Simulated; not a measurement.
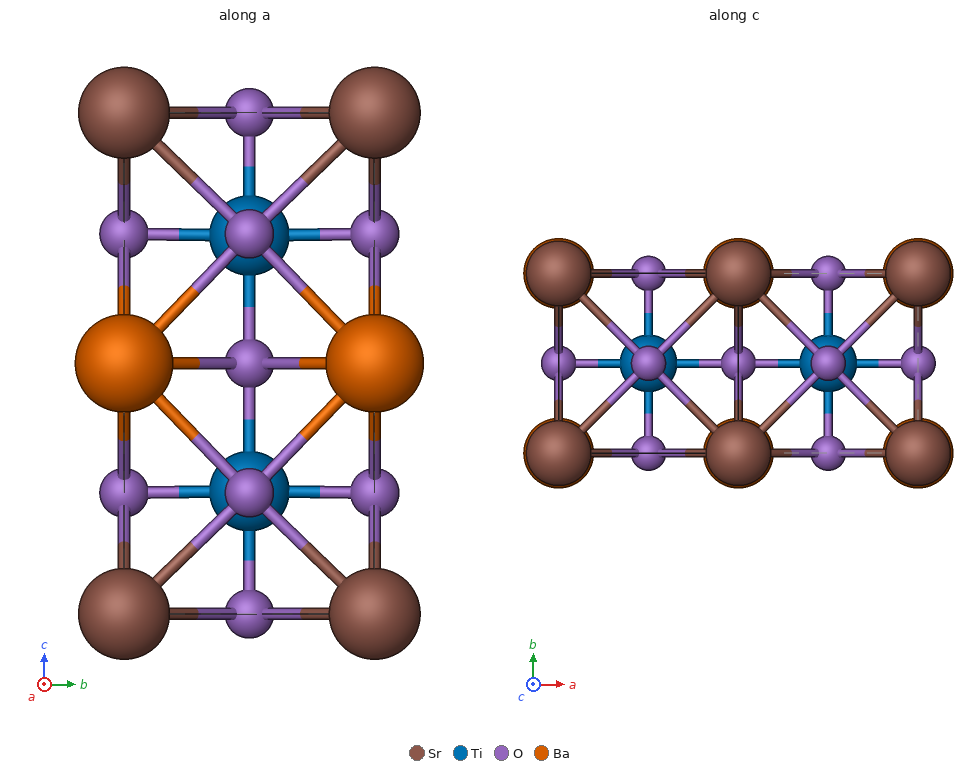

The structure above is drawn in ball-and-stick style and viewed along the a axis and along the c axis. The drawing covers 2×1×1 cells, and the solid lines enclose one conventional unit cell.

BaSrTi2O6, space group P4/mmm (No. 123), a = 3.95 Å, b = 3.95 Å, c = 7.90 Å, α = 90.00°, β = 90.00°, γ = 90.00°.

Computational set-up: unnamed code, difference of finished runs, DFT, PBE with spin-orbit coupling, plane waves, PAW, plane-wave cutoff 420 eV.

### Is it conducting or gapped at this level?

A semiconductor at this level, with a gap of 1.84 eV.

The model was built from a structure type filled with these elements by a generator (whether the compound takes this form wasn't checked). Earlier steps of the study may have refined or changed the cell and positions. The program was used for an electronic-structure calculation on it.
